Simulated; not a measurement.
# Hf2TiB2: what a guessed cell relaxes into, part 2 of 3

Where does this trial cell of Hf2TiB2 go when cell and atoms are let free?

DFT PBE, scalar-relativistic, plane waves, PAW. Earlier steps stand in the parts before.

## (3) Rough relaxation on the coarse mesh

input.yaml

```yaml
crystal:
  lattice:
    - [3.9763088, 0.0, 0.0]
    - [-1.9881544, 3.44358444, 0.0]
    - [0.0, 0.0, 5.04465816]
  atoms:
    - { symbol: Hf, position: [0.33333333, 0.66666667, 0.5] }
    - { symbol: Hf, position: [0.66666667, 0.33333333, 0.5] }
    - { symbol: Ti, position: [0.0, 0.0, 0.5] }
    - { symbol: B, position: [0.33333333, 0.66666667, 0.0] }
    - { symbol: B, position: [0.66666667, 0.33333333, 0.0] }
basis:
  ecutwfc: 420
kpoints:
  mp_grid: { grid: [6, 6, 4] }
hamiltonian:
  xc: pbe
scf:
  occupations: { method: gaussian, width: 0.1 }
  lower_state_search: "off"
output:
  forces: true
  stress: true
  eigenvalues: true
relax:
  adjacent_minimum: "off"
  f_tol: 0.04
  max_steps: 70
  cell: { stress_tol: 0.4 }
```

The run is started by

```
> dft run input.yaml --threads 1 --pin off --max-ram 2560MiB --backend cpu --events-out ev --progress --plain --runs-dir out
```

Standard output:

```text
Warning: RAYON_NUM_THREADS=1 ignored (pool sized by the plan → 1); use --threads N
Engine: dft, x86_64-unknown-linux-gnu
Pseudopotentials: kind: paw
Pseudopotential: Hf, paw, valence charge 26, recommended cutoff 420 eV (normal), Hf.paw
Pseudopotential: Ti, paw, valence charge 12, recommended cutoff 420 eV (normal), Ti.paw
Pseudopotential: B, paw, valence charge 3, recommended cutoff 420 eV (normal), B.paw
Functional definition: PBE
  parameter kappa = 0.804
  parameter beta = 0.06672455060314922
  exchange = pbe_x(kappa = kappa, mu = beta*pi^2/3)
  correlation = pbe_c(beta = beta)
Crystal: 5 atoms, lattice volume = 69.075 Å³
Basis set: ecut = 420 eV, 1397 PW (Γ), exchange–correlation on 54×54×72 points (8 copies of the dense FFT grid, shifted against one another)
Bands: 42, of which v1, the nominal top of the filled ones, is band 35 counted from 1 (34 counted from 0)
Symmetry: 24 space group operations
Space group: P6/mmm (ITA 191), of the structure as read, at distance tolerance 4.1e-5 Å
k-points: 21 of 144
Non-local potential: Hf, projectors of the file, l = 0: 3, l = 1: 2, l = 2: 2, l = 3: 3
Non-local potential: Ti, projectors of the file, l = 0: 3, l = 1: 2, l = 2: 3, l = 3: 1
Non-local potential: B, projectors of the file, l = 0: 2, l = 1: 2, l = 2: 1
PAW form: soft (Blöchl's): semilocal exchange-correlation on the pseudo side does not see the compensation charge
PAW one-centre angular grid: Hf, 590 points (default); XC on 64 Gauss nodes
PAW one-centre angular grid: Ti, 590 points (default); XC on 64 Gauss nodes
PAW one-centre angular grid: B, 110 points (default); XC on 64 Gauss nodes
Initial density: superposition of atomic densities (neutral atoms: chi_scale 0, normalization atom), corrected by the library's trained network
Initial wavefunctions: pseudopotential atomic-orbital guess
Functional: x = pbe(κ = 0.804, μ = 0.2195149727645171), c = pbe(β = 0.06672455060314922)
SCF iter   1: F=—  HF=-34238.983504 eV  |F-HF|=—  |Δ(HF+E_count)|=         —  Δρ=1.95e-2  dr2=4.24e-1  ethr=1.77e-3  ⟨swp⟩=6.0  Hψ=3392  notcnv=0
preconditioner: auto → LDOS  [metal: Δε(μ)=0.098 eV  Ē_g=16.420 eV  σ=0.100 eV  W_gap=0.47  n_scr=22 (ndim 8)  ℏωp=35.7 eV  f_vac=0.039  D(μ)=2.44/eV (n_scr^D=22)  β→1.0]
SCF iter   2: F=—  HF=-34238.942380 eV  |F-HF|=—  |Δ(HF+E_count)|=   4.11e-2  Δρ=1.52e-2  dr2=2.66e-1  ethr=6.05e-4  ⟨swp⟩=2.9  Hψ=1948  notcnv=0  defer=31
SCF iter   3: F=—  HF=-34238.868781 eV  |F-HF|=—  |Δ(HF+E_count)|=   7.36e-2  Δρ=2.75e-3  dr2=5.14e-3  ethr=3.81e-4  ⟨swp⟩=2.0  Hψ=1616  notcnv=0  defer=31
SCF iter   4: F=—  HF=-34238.866701 eV  |F-HF|=—  |Δ(HF+E_count)|=   2.08e-3  Δρ=9.22e-4  dr2=4.20e-4  ethr=7.34e-6  ⟨swp⟩=3.0  Hψ=1944  notcnv=0  defer=30
SCF iter   5: F=—  HF=-34238.866702 eV  |F-HF|=—  |Δ(HF+E_count)|=   7.96e-7  Δρ=2.37e-4  dr2=3.10e-5  ethr=5.99e-7  ⟨swp⟩=2.2  Hψ=1564  notcnv=0  defer=30
SCF iter   6: F=—  HF=-34238.866695 eV  |F-HF|=—  |Δ(HF+E_count)|=   6.78e-6  Δρ=1.03e-4  dr2=1.01e-5  ethr=4.43e-8  ⟨swp⟩=2.7  Hψ=1501  notcnv=0  defer=30
SCF iter   7: F=—  HF=-34238.866694 eV  |F-HF|=—  |Δ(HF+E_count)|=   1.13e-6  Δρ=2.17e-5  dr2=4.57e-7  ethr=1.44e-8  ⟨swp⟩=2.2  Hψ=1079  notcnv=0  defer=30
SCF iter   8: F=-34238.866694 eV  HF=-34238.866694 eV  |F-HF|=1.93e-8  |Δ(HF+E_count)|=   8.21e-8  Δρ=4.98e-6  dr2=2.44e-8  ethr=1.43e-10  ⟨swp⟩=14.5  Hψ=5431  notcnv=0
SCF 1 converged in 8 iterations: F = -34238.866694 eV  dr2 = 2.44e-8
relax step   1: F+E_penalty+E_count = -34238.86669374 eV  Δ(F+E_penalty+E_count) = +0.000e0 eV  max|allowed force component| = 2.248e-16 eV/Å  Δτ_max = 0.0000 Å  P = +56.305 GPa  Ω = 69.075 Å³  (8 SCF iters, dr2 threshold 1.00e-7 eV, accepted)
Crystal: 5 atoms, lattice volume = 75.203 Å³
Basis set: ecut = 420 eV, 1451 PW (Γ), exchange–correlation on 54×54×72 points (8 copies of the dense FFT grid, shifted against one another)
Initial density: handed on by an earlier stage of this run
Initial wavefunctions: those handed on with the density
SCF iter   1: F=—  HF=-34242.493372 eV  |F-HF|=—  |Δ(HF+E_count)|=         —  Δρ=3.27e-2  dr2=2.56e0  ethr=3.10e-3  ⟨swp⟩=7.9  Hψ=3386  notcnv=0
preconditioner: auto → LDOS  [insulator: Δε(μ)=0.215 eV  Ē_g=16.200 eV  σ=0.100 eV  W_gap=0.84  n_scr=22 (ndim 8)  ℏωp=34.3 eV  f_vac=0.050  D(μ)=0.81/eV (n_scr^D=2)  ε∞_Penn≈5.5  β→1.0]
SCF iter   2: F=—  HF=-34242.909603 eV  |F-HF|=—  |Δ(HF+E_count)|=   4.16e-1  Δρ=5.42e-2  dr2=6.77e0  ethr=3.10e-3  ⟨swp⟩=3.2  Hψ=1570  notcnv=0  defer=34  recentre
SCF iter   3: F=—  HF=-34242.089209 eV  |F-HF|=—  |Δ(HF+E_count)|=   8.20e-1  Δρ=1.20e-2  dr2=3.20e-1  ethr=3.10e-3  ⟨swp⟩=3.0  Hψ=1430  notcnv=0  defer=27
SCF iter   4: F=—  HF=-34242.042386 eV  |F-HF|=—  |Δ(HF+E_count)|=   4.68e-2  Δρ=2.06e-3  dr2=6.69e-3  ethr=4.57e-4  ⟨swp⟩=2.3  Hψ=1547  notcnv=0  defer=31
SCF iter   5: F=—  HF=-34242.039657 eV  |F-HF|=—  |Δ(HF+E_count)|=   2.73e-3  Δρ=1.27e-3  dr2=2.37e-3  ethr=9.55e-6  ⟨swp⟩=2.0  Hψ=1579  notcnv=0  defer=31
SCF iter   6: F=—  HF=-34242.039497 eV  |F-HF|=—  |Δ(HF+E_count)|=   1.60e-4  Δρ=5.39e-4  dr2=6.62e-4  ethr=3.38e-6  ⟨swp⟩=2.2  Hψ=1116  notcnv=0  defer=31
SCF iter   7: F=—  HF=-34242.039419 eV  |F-HF|=—  |Δ(HF+E_count)|=   7.78e-5  Δρ=7.94e-5  dr2=3.03e-6  ethr=9.46e-7  ⟨swp⟩=2.0  Hψ=1103  notcnv=0  defer=31
SCF iter   8: F=—  HF=-34242.039369 eV  |F-HF|=—  |Δ(HF+E_count)|=   5.06e-5  Δρ=5.66e-5  dr2=4.23e-6  ethr=7.14e-10  ⟨swp⟩=10.9  Hψ=4880  notcnv=0
SCF iter   9: F=-34242.039368 eV  HF=-34242.039369 eV  |F-HF|=4.63e-7  |Δ(HF+E_count)|=   6.44e-8  Δρ=2.02e-5  dr2=4.83e-7  ethr=7.14e-10  ⟨swp⟩=4.2  Hψ=4176  notcnv=0
SCF 2 converged in 9 iterations: F = -34242.039368 eV  dr2 = 4.83e-7
relax step   2: F+E_penalty+E_count = -34242.03936827 eV  Δ(F+E_penalty+E_count) = -3.173e0 eV  max|allowed force component| = 7.309e-17 eV/Å  Δτ_max = 0.0000 Å  P = +34.436 GPa  Ω = 75.203 Å³  energy of the carried Pulay correction = -8.184e-3 eV  (9 SCF iters, dr2 threshold 5.00e-7 eV, accepted)
Crystal: 5 atoms, lattice volume = 80.396 Å³
Basis set: ecut = 420 eV, 1571 PW (Γ), exchange–correlation on 54×54×72 points (8 copies of the dense FFT grid, shifted against one another)
iter 1 solved again at ethr=1.83e-3 eV; its pass at ethr=3.10e-3 eV (dr2=1.28e0 eV) is discarded
SCF iter   1: F=—  HF=-34244.481588 eV  |F-HF|=—  |Δ(HF+E_count)|=         —  Δρ=2.39e-2  dr2=1.28e0  ethr=1.83e-3  ⟨swp⟩=1.1  Hψ=4964  notcnv=0
preconditioner: auto → LDOS  [metal: Δε(μ)=0.054 eV  Ē_g=15.961 eV  σ=0.100 eV  W_gap=0.28  n_scr=22 (ndim 8)  ℏωp=33.1 eV  f_vac=0.045  D(μ)=3.28/eV (n_scr^D=22)  β→1.0]
SCF iter   2: F=—  HF=-34244.292377 eV  |F-HF|=—  |Δ(HF+E_count)|=   1.89e-1  Δρ=5.84e-3  dr2=3.10e-2  ethr=1.83e-3  ⟨swp⟩=2.5  Hψ=1167  notcnv=0
SCF iter   3: F=—  HF=-34244.304293 eV  |F-HF|=—  |Δ(HF+E_count)|=   1.19e-2  Δρ=6.17e-3  dr2=5.41e-2  ethr=4.43e-5  ⟨swp⟩=2.0  Hψ=1773  notcnv=0  defer=30
SCF iter   4: F=—  HF=-34244.295318 eV  |F-HF|=—  |Δ(HF+E_count)|=   8.98e-3  Δρ=1.80e-3  dr2=3.94e-3  ethr=4.43e-5  ⟨swp⟩=2.0  Hψ=1514  notcnv=0  defer=30
SCF iter   5: F=—  HF=-34244.294749 eV  |F-HF|=—  |Δ(HF+E_count)|=   5.69e-4  Δρ=2.11e-4  dr2=5.18e-5  ethr=5.63e-6  ⟨swp⟩=2.9  Hψ=1471  notcnv=0  defer=30
SCF iter   6: F=—  HF=-34244.294755 eV  |F-HF|=—  |Δ(HF+E_count)|=   5.47e-6  Δρ=1.29e-4  dr2=9.80e-6  ethr=7.40e-8  ⟨swp⟩=3.4  Hψ=1956  notcnv=0  defer=20
SCF iter   7: F=—  HF=-34244.294748 eV  |F-HF|=—  |Δ(HF+E_count)|=   6.77e-6  Δρ=2.76e-5  dr2=7.16e-7  ethr=1.40e-8  ⟨swp⟩=2.7  Hψ=1765  notcnv=0  defer=20
SCF iter   8: F=-34244.294748 eV  HF=-34244.294748 eV  |F-HF|=7.97e-8  |Δ(HF+E_count)|=   1.26e-7  Δρ=1.16e-5  dr2=1.52e-7  ethr=7.14e-10  ⟨swp⟩=9.4  Hψ=4475  notcnv=0
SCF 3 converged in 8 iterations: F = -34244.294748 eV  dr2 = 1.52e-7
relax step   3: F+E_penalty+E_count = -34244.29474801 eV  Δ(F+E_penalty+E_count) = -2.255e0 eV  max|allowed force component| = 3.932e-17 eV/Å  Δτ_max = 0.0000 Å  P = +21.791 GPa  Ω = 80.396 Å³  energy of the carried Pulay correction = -1.495e-2 eV  (8 SCF iters, dr2 threshold 5.00e-7 eV, accepted)
[... 13 lines left out ...]
relax step   4: F+E_penalty+E_count = -34245.66431280 eV  Δ(F+E_penalty+E_count) = -1.370e0 eV  max|allowed force component| = 4.071e-16 eV/Å  Δτ_max = 0.0000 Å  P = +11.481 GPa  Ω = 86.271 Å³  energy of the carried Pulay correction = -2.198e-2 eV  (8 SCF iters, dr2 threshold 5.00e-7 eV, accepted)
[... 13 lines left out ...]
relax step   5: F+E_penalty+E_count = -34246.23563031 eV  Δ(F+E_penalty+E_count) = -5.713e-1 eV  max|allowed force component| = 4.441e-16 eV/Å  Δτ_max = 0.0000 Å  P = +2.920 GPa  Ω = 92.388 Å³  energy of the carried Pulay correction = -2.875e-2 eV  (8 SCF iters, dr2 threshold 5.00e-7 eV, accepted)
[... 12 lines left out ...]
relax step   6: F+E_penalty+E_count = -34246.27733247 eV  Δ(F+E_penalty+E_count) = -4.170e-2 eV  max|allowed force component| = 3.701e-16 eV/Å  Δτ_max = 0.0000 Å  P = +0.272 GPa  Ω = 94.572 Å³  energy of the carried Pulay correction = -3.106e-2 eV  (7 SCF iters, dr2 threshold 5.00e-7 eV, accepted)
[... 13 lines left out ...]
relax step   7: F+E_penalty+E_count = -34246.49850755 eV  Δ(F+E_penalty+E_count) = -2.212e-1 eV  max|allowed force component| = 2.961e-16 eV/Å  Δτ_max = 0.0000 Å  P = +3.328 GPa  Ω = 94.572 Å³  stress off target by 4.68e0 GPa  SCF on the basis re-selected at this cell (its energy is not comparable with the rows above)  (8 SCF iters)
[... 14 lines left out ...]
relax step   8: F+E_penalty+E_count = -34246.55243410 eV  Δ(F+E_penalty+E_count) = -5.393e-2 eV  max|allowed force component| = 2.961e-16 eV/Å  Δτ_max = 0.0000 Å  P = +1.065 GPa  Ω = 97.586 Å³  energy of the carried Pulay correction = -1.238e-3 eV  (8 SCF iters, dr2 threshold 5.00e-7 eV, accepted)
[... 11 lines left out ...]
relax step   9: F+E_penalty+E_count = -34246.55801907 eV  Δ(F+E_penalty+E_count) = -5.585e-3 eV  max|allowed force component| = 1.490e-16 eV/Å  Δτ_max = 0.0000 Å  P = +0.023 GPa  Ω = 99.104 Å³  energy of the carried Pulay correction = -1.959e-3 eV  (6 SCF iters, dr2 threshold 5.00e-7 eV, accepted)
iter 1 solved again at ethr=9.01e-8 eV; its pass at ethr=3.10e-3 eV (dr2=6.31e-5 eV) is discarded
SCF iter   1: F=—  HF=-34246.559643 eV  |F-HF|=—  |Δ(HF+E_count)|=         —  Δρ=1.51e-4  dr2=1.29e-6  ethr=9.01e-8  ⟨swp⟩=3.2  Hψ=5227  notcnv=0
preconditioner: auto → LDOS  [metal: Δε(μ)=0.011 eV  Ē_g=8.978 eV  σ=0.100 eV  W_gap=0.06  n_scr=26 (ndim 8)  ℏωp=25.3 eV  f_vac=0.051  D(μ)=3.95/eV (n_scr^D=28)  β→1.0]
SCF iter   2: F=—  HF=-34246.559833 eV  |F-HF|=—  |Δ(HF+E_count)|=   1.89e-4  Δρ=3.69e-5  dr2=1.28e-6  ethr=1.84e-9  ⟨swp⟩=2.8  Hψ=1739  notcnv=0
SCF iter   3: F=—  HF=-34246.559831 eV  |F-HF|=—  |Δ(HF+E_count)|=   1.62e-6  Δρ=1.43e-5  dr2=3.05e-7  ethr=1.83e-9  ⟨swp⟩=2.1  Hψ=1628  notcnv=0
SCF iter   4: F=—  HF=-34246.559831 eV  |F-HF|=—  |Δ(HF+E_count)|=   9.82e-8  Δρ=5.68e-6  dr2=5.08e-8  ethr=4.36e-10  ⟨swp⟩=2.0  Hψ=1462  notcnv=0
SCF iter   5: F=—  HF=-34246.559831 eV  |F-HF|=—  |Δ(HF+E_count)|=   4.44e-9  Δρ=1.94e-6  dr2=6.30e-9  ethr=7.25e-11  ⟨swp⟩=2.0  Hψ=1362  notcnv=0
SCF iter   6: F=-34246.559831 eV  HF=-34246.559831 eV  |F-HF|=4.73e-10  |Δ(HF+E_count)|=  2.84e-10  Δρ=7.92e-7  dr2=9.69e-10  ethr=4.57e-12  ⟨swp⟩=4.0  Hψ=2917  notcnv=0
SCF 10 converged in 6 iterations: F = -34246.559831 eV  dr2 = 9.69e-10
relax step  10: F+E_penalty+E_count = -34246.55983084 eV  Δ(F+E_penalty+E_count) = -1.812e-3 eV  max|allowed force component| = 1.406e-16 eV/Å  Δτ_max = 0.0000 Å  P = +0.011 GPa  Ω = 99.104 Å³  stress off target by 1.46e-1 GPa  SCF on the basis re-selected at this cell (its energy is not comparable with the rows above)  (6 SCF iters)
basis re-selected at this cell: Δ(F+E_penalty+E_count) = -1.812e-3 eV, ΔP = -0.011 GPa vs the last step (what re-selecting the basis moved, of the pressure what is left beyond the Pulay correction that the steps carried, after the strain that the cell walked since its last selection, with what the two solves' SCF thresholds leave and, on support functions, any second-order correction that the steps lacked; it is no measure of the basis error at this ecutwfc). This SCF's stress stands 1.46e-1 GPa from its target on what of the cell is left free (relax.cell.stress_tol is 4.00e-1 GPa) and its largest allowed force component is 1.41e-16 eV/Å (relax.f_tol is 4.00e-2 eV/Å): within both
SCF converged after 6 iterations
Free energy (F): -34246.559831 eV
Harris-Foulkes:  -34246.559831 eV  (|F-HF|=4.73e-10)
Internal energy: -34246.540073 eV  (E = F + TS)
E sigma→0 (E₀):  -34246.549952 eV
Entropy (-TS):   -0.019758 eV (-3.952 meV/atom)
Fermi energy:    11.664806 eV
--- Per-component energies (eV) ---
  E_band       = -461.103552
  E_kinetic    = 1204.878061
  E_local      = -15557.586197  (includes V_loc(G=0)·N_el)
  E_nonlocal   = -2448.517097
  E_hartree    = 7202.012500
  E_xc         = -756.352205
  E_vxc        = -723.162795  (∫ρ·V_xc dr)
  E_paw        = -15063.832744  (= ΣΔE_a)
  E_vpaw       = 2659.257742  (= ΣTr[D̂ρ^β])
  E_aug_tail   = 0.000112  (compensation charges beyond the density's cutoff)
  E_ewald      = -8827.142503
  E_smearing   = -0.019758  (= −TS)
  E_closure    = -0.000000  (closes the sum)
  Σ components = -34246.559831   (vs F -34246.559831, Δ=0.00e0)
--- Forces (eV/Å), atoms counted from 1 ---
  atom   1  Hf     0.00000000    -0.00000000     0.00000000
  atom   2  Hf    -0.00000000     0.00000000     0.00000000
  atom   3  Ti     0.00000000    -0.00000000     0.00000000
  atom   4  B      0.00000000    -0.00000000     0.00000000
  atom   5  B      0.00000000     0.00000000    -0.00000000
  max |Σ_I F_I| component: 1.13e-16 eV/Å
--- Stress (GPa, compression-positive) ---
        0.089734       0.000000       0.000000
       -0.000000       0.089734      -0.000000
        0.000000      -0.000000      -0.145753
  P = ⅓ Tr σ = 0.0112 GPa (0.112 kbar)
--- Band table (eV; the first three rows and the last of 21) ---
  k-point 0: bands = ["-49.5534", "-49.4337", "-45.5079", "-22.0449", "-21.6937", "-21.6937", "-18.7132", "-18.7132", "-18.2299", "-18.0333", "-17.9426", "-17.9426", "0.3820", "0.3917", "0.4928", "0.4928", "0.4949", "0.4989", "0.5080", "0.5080", "0.5324", "0.5324", "0.5415", "0.5696", "0.5696", "0.5826", "3.5623", "7.5569", "7.9268", "10.6914", "10.6914", "11.0408", "11.4065", "11.4065", "11.8431", "11.8431", "12.4225", "12.4225", "12.4654", "12.6575", "12.6575", "13.9625"]
  k-point 1: bands = ["-49.5534", "-49.4337", "-45.5078", "-22.0454", "-21.6937", "-21.6937", "-18.7128", "-18.7128", "-18.2321", "-18.0337", "-17.9424", "-17.9424", "0.3821", "0.3917", "0.4926", "0.4926", "0.4949", "0.4989", "0.5078", "0.5078", "0.5341", "0.5341", "0.5393", "0.5706", "0.5706", "0.5813", "4.0883", "7.4505", "8.1068", "10.0643", "10.1895", "10.1895", "11.2338", "11.2338", "11.8962", "11.8962", "11.9750", "11.9750", "12.3963", "12.7337", "13.3551", "13.3551"]
  k-point 2: bands = ["-49.5534", "-49.4337", "-45.5078", "-22.0459", "-21.6936", "-21.6936", "-18.7123", "-18.7123", "-18.2342", "-18.0341", "-17.9421", "-17.9421", "0.3821", "0.3917", "0.4924", "0.4924", "0.4949", "0.4989", "0.5075", "0.5075", "0.5357", "0.5357", "0.5374", "0.5715", "0.5715", "0.5799", "5.1012", "6.2991", "9.2664", "9.5230", "9.8192", "9.8192", "10.4450", "11.0864", "11.0864", "11.9052", "11.9052", "11.9293", "11.9293", "13.1087", "13.4529", "13.4529"]
  k-point 20: bands = ["-49.4934", "-49.4934", "-45.5094", "-22.0446", "-21.6896", "-21.6896", "-18.8076", "-18.3204", "-18.3204", "-18.1359", "-18.1359", "-17.8680", "0.4374", "0.4374", "0.4410", "0.4410", "0.4754", "0.4975", "0.4975", "0.5276", "0.5307", "0.5578", "0.5578", "0.5622", "0.5622", "0.5775", "6.3901", "6.3901", "8.4676", "8.5440", "8.5440", "9.4304", "10.2940", "10.2940", "11.3735", "11.3735", "12.8244", "12.8767", "12.8767", "13.2294", "13.5741", "13.5741"]
--- Relaxed structure (8 steps of the walk, 8 accepted, 2 SCFs on fresh bases) ---
  F+E_penalty+E_count = -34246.55983084 eV   max|allowed force component| = 1.406e-16 eV/Å   (the final SCF, on the basis selected at the relaxed cell)
  cell:  # Å, volume = 99.1037 Å³
    - [4.933097119728875, 0.0, 0.0]
    - [-2.4665485598644374, 4.27218742502105, 0.0]
    - [0.0, 0.0, 4.702402201826286]
  atoms:
    - { symbol: Hf, position: [0.33333333333333337, 0.6666666666666667, 0.5] }
    - { symbol: Hf, position: [0.6666666666666665, 0.33333333333333337, 0.5] }
    - { symbol: Ti, position: [4.955960583944233e-34, 6.860508601733999e-34, 0.5] }
    - { symbol: B, position: [0.33333333333333337, 0.6666666666666667, 0.0] }
    - { symbol: B, position: [0.6666666666666665, 0.33333333333333337, 0.0] }
```

Run time: 37 s. Hardware: 1 thread of Intel Xeon Platinum 8488C (Sapphire Rapids), shared host; peak memory 0.49 GiB.

Relaxation path:

| step | E - E(step 1) (eV/cell) | largest force component (eV/Å) | pressure (GPa) | volume (Å³) |
| --- | --- | --- | --- | --- |
| 1 | 0.0000 | 0.0000 | 56.31 | 69.08 |
| 2 | -3.1727 | 0.0000 | 34.44 | 75.20 |
| 3 | -5.4281 | 0.0000 | 21.79 | 80.40 |
| 4 | -6.7976 | 0.0000 | 11.48 | 86.27 |
| 5 | -7.3689 | 0.0000 | 2.92 | 92.39 |
| 6 | -7.4106 | 0.0000 | 0.27 | 94.57 |
| 7 | -7.6318 | 0.0000 | 3.33 | 94.57 |
| 8 | -7.6857 | 0.0000 | 1.07 | 97.59 |
| 9 | -7.6913 | 0.0000 | 0.02 | 99.10 |
| 10 | -7.6931 | 0.0000 | 0.01 | 99.10 |

Step 1 is the start. Steps 7, 10 each repeat the geometry before them on a plane-wave basis chosen anew, so the energy can jump there without any move.

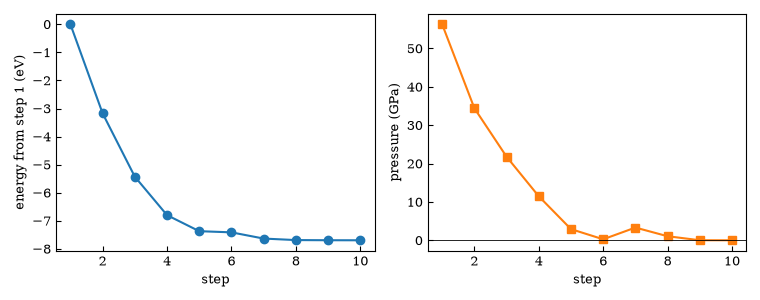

Energy and pressure along the relaxation.

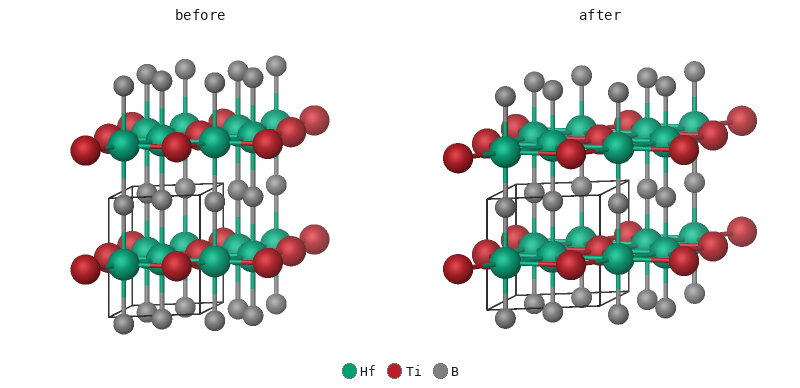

Before and after, at one scale.

|  | before | after | change |
| --- | --- | --- | --- |
| a (Å) | 3.976 | 4.933 | +24.1 % |
| b (Å) | 3.976 | 4.933 | +24.1 % |
| c (Å) | 5.045 | 4.702 | -6.8 % |
| volume (Å³/atom) | 13.82 | 19.82 | +43.5 % |
| shortest distance (Å) | 2.296 | 2.351 | +2.4 % |
| space group (0.01 Å) | P6/mmm | P6/mmm | same |

The run keeps the 24 symmetry operations of the start, so it could not have lowered the symmetry.

## (4) Spin check on a coarse mesh

input.yaml

```yaml
crystal:
  lattice:
    - [4.9330971197, 0.0, 0.0]
    - [-2.4665485599, 4.272187425, 0.0]
    - [0.0, 0.0, 4.7024022018]
  atoms:
    - { symbol: Hf, position: [0.3333333333, 0.6666666667, 0.5] }
    - { symbol: Hf, position: [0.6666666667, 0.3333333333, 0.5] }
    - { symbol: Ti, position: [0.0, 0.0, 0.5], spin: 1.0 }
    - { symbol: B, position: [0.3333333333, 0.6666666667, 0.0] }
    - { symbol: B, position: [0.6666666667, 0.3333333333, 0.0] }
basis:
  ecutwfc: 420
kpoints:
  mp_grid: { grid: [6, 6, 4] }
hamiltonian:
  xc: pbe
scf:
  occupations: { method: gaussian, width: 0.1 }
  lower_state_search: "off"
output:
  forces: true
  stress: true
  eigenvalues: true
  populations: true
magnetization:
  spin_polarized: true
```

The run is started by

```
> dft run input.yaml --threads 1 --pin off --max-ram 2560MiB --backend cpu --events-out ev --progress --plain --runs-dir out
```

Standard output (excerpt; [...] marks lines left out):

```text
[...]
SCF converged after 21 iterations
Magnetization: -0.0000 μB (35.0000 up, 35.0000 down)
Absolute magnetization: 0.0000 μB (∫|ρ↑−ρ↓|, with the PAW one-centre terms)
Spin contamination: 0.0000 ħ² per cell (⟨S²⟩ above its minimum at these occupations)
[...]
       -0.000000       0.089720       0.000000
       -0.000000       0.000000      -0.145749
  P = ⅓ Tr σ = 0.0112 GPa (0.112 kbar)
--- Band table (eV; the first three rows and the last of 42) ---
[...]
--- Löwdin populations: 5 sites ---
  site symbol       q [e]    m [muB]
     0     Hf     25.9137    -0.0000
     1     Hf     25.9137    -0.0000
     2     Ti     11.3015     0.0000
     3      B      3.3714     0.0000
     4      B      3.3714     0.0000
  spilling = 0.001836 (of n_electrons = 70.000000)
```

Run time: 15 s. Hardware: 1 thread of Intel Xeon Platinum 8488C (Sapphire Rapids), shared host; peak memory 0.53 GiB.

By site:

| atom | Löwdin electrons |
| --- | --- |
| Hf1 | 25.91 |
| Hf2 | 25.91 |
| Ti3 | 11.30 |
| B4 | 3.37 |
| B5 | 3.37 |

The same cell is solved with trial moments on Ti. The largest site moment that stays is 0.00 μB and the cell's total 0.00 μB. The workflow keeps spin only above 0.25 μB on a site, so the next run goes without spin.

(Continued in part 3 of 3.)
